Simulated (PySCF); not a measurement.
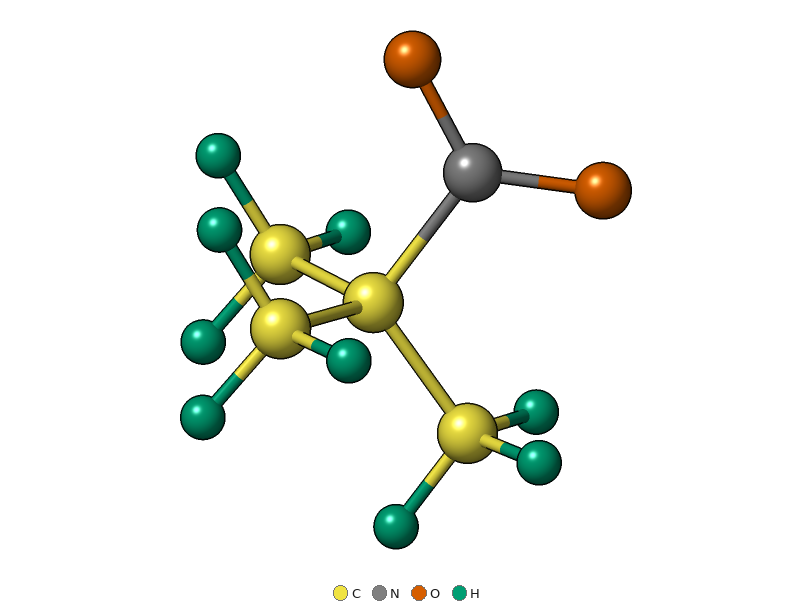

The picture comes from a calculation with PySCF.

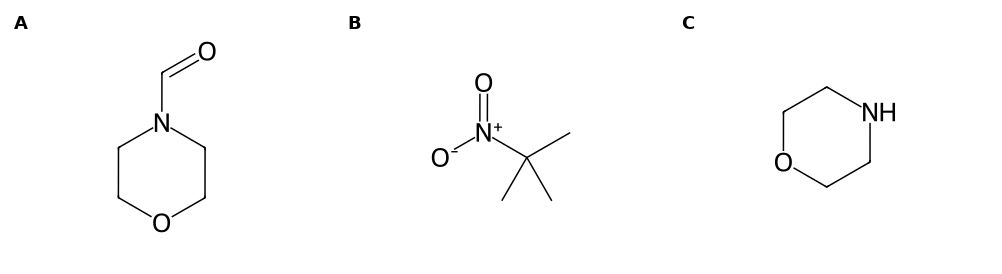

Which structural formula matches the 3D model?

B, `CC(C)(C)[N+](=O)[O-]`.

Timing: 3 timed runs behind this (inputs of 15 to 17 atoms) took 41 s to 2.2 min of wall time each, on one thread of Arm Neoverse V1. The hosts were shared with other jobs, which can slow a run.
